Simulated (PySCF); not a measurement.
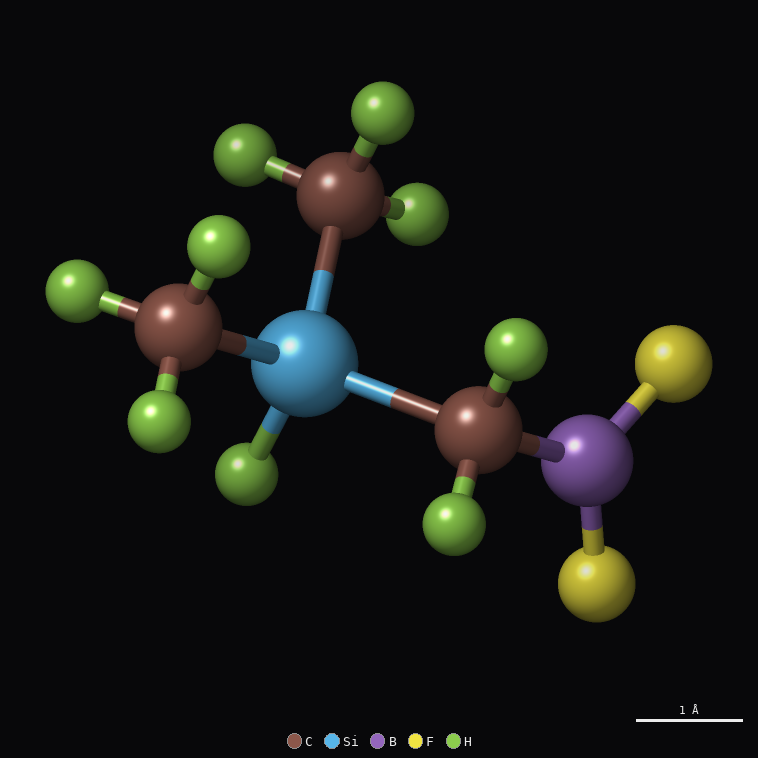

Ball-and-stick drawing of a structure. Every bond is drawn as one stick, whatever its order.

Computed geometry: GFN2-xTB optimisation. No frequency run is at hand to confirm it as a minimum.

Description:

It has 16 atoms: 3 carbon, 9 hydrogen, 1 boron, 2 fluorine and 1 silicon (C3H9BF2Si). As SMILES it reads `C[SiH](C)CB(F)F`. It has no ring. Among its groups: Si–H bond. This geometry has C1 symmetry. Coordination: 3 C tetrahedral; 1 Si tetrahedral; 1 B trigonal planar.

The TDDFT wB97X-D/def2-SVPD run behind this (16 atoms in its input) took 82 s on one thread of Arm Neoverse N1, with a peak memory of 0.92 GiB. The host was shared with other jobs.
